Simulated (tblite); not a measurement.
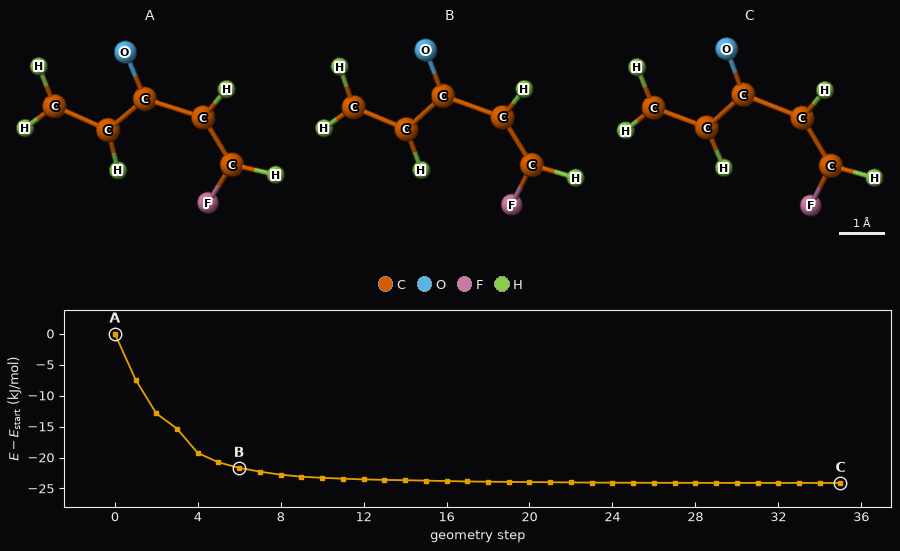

Frames of a relaxation of C₅H₅FO, marked on the history of the run. Style: ball-and-stick. Shown at a tilt.

Level of theory: tblite, GFN2-xTB geometry optimisation, gas phase. 

> Describe the path.

An H atom moves most after the best rigid fit: 0.18 Å. By element the largest moves are H 0.18 Å, C 0.11 Å, O 0.11 Å, F 0.09 Å. Near-neighbour distances that change, for instance: C–C 1.359 → 1.329 Å, C–C 1.454 → 1.484 Å, C–O 1.245 → 1.216 Å, C–F 1.356 → 1.334 Å. Among the angles between lasting bonds that change: C–C–H 126.9° → 118.6°, F–C–H 117.6° → 110.8°, C–C–C 125.4° → 119.2°. After 35 geometry steps the energy has fallen by 24.1 kJ/mol. From step 0 to 6: the F atom moves most (0.10 Å), energy −21.7 kJ/mol. From step 6 to 35: an H atom moves most (0.10 Å), energy −2.42 kJ/mol.

```
step  E − E(0), kJ/mol
   0              0.00
   1             -7.42
   2            -12.88
   3            -15.35
   4            -19.27
   5            -20.78
   6            -21.68
   7            -22.28
   8            -22.78
   9            -23.10
  10            -23.28
  11            -23.42
  13            -23.61
  14            -23.67
  15            -23.73
  17            -23.87
  18            -23.91
  19            -23.94
  21            -23.99
  22            -24.02
  23            -24.05
  24            -24.07
  26            -24.08
  27            -24.09
  28            -24.09
  30            -24.10
  31            -24.10
  32            -24.10
  34            -24.11
  35            -24.11
```

The GFN2-xTB geometry optimisation behind this (12 atoms in its input) needed 0.12 s of wall time on one thread of Arm Neoverse V2, with a peak memory of 0.18 GiB. The host was shared with other jobs, which can slow a run.
